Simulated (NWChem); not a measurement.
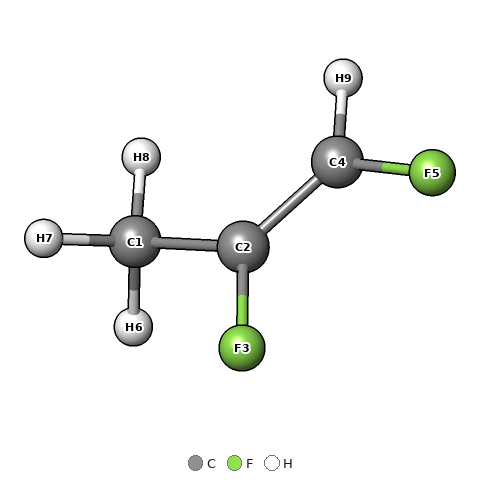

The molecule: C₃H₄F₂, SMILES C/C(F)=C/F.

Unscaled harmonic wavenumbers and double-harmonic intensities, BP86/def2-SVP (dispersion D3(BJ)), NWChem 7.3.0, at a geometry relaxed at this level, isolated molecule. Lorentzian lines of 12 cm⁻¹ full width. Close modes add up in the curve.

Q: Which lines are the most intense, and is the structure a minimum?

A: The most intense lines lie at 1164.5 cm⁻¹ (148.4 km/mol), 885.0 cm⁻¹ (45.0 km/mol) and 1208.0 cm⁻¹ (42.6 km/mol). It has no imaginary mode, so it is a minimum.

```csv
cm⁻¹,km/mol
198.8,0.3
223.6,1.7
267.2,0.0
364.9,0.7
517.9,1.5
598.2,12.1
755.7,18.3
885.0,45.0
959.6,0.5
1013.6,3.9
1164.5,148.4
1208.0,42.6
1312.6,40.6
1361.6,40.1
1388.5,8.7
1412.3,3.8
1741.7,30.2
2955.3,17.1
3025.5,8.2
3075.3,7.1
3133.7,8.1
```

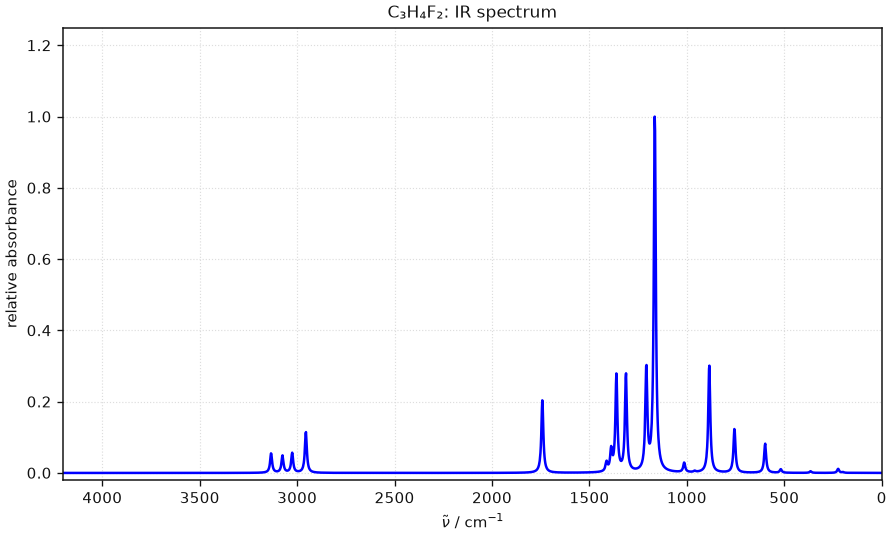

Known limits of this run: double-zeta basis.

Cost: the NWChem run behind this (9 atoms in its input) took 3.3 min on one thread of Intel Xeon Platinum 8488C (Sapphire Rapids). The command was `nwchem struct.nw > struct.out`. The host was shared with other jobs.
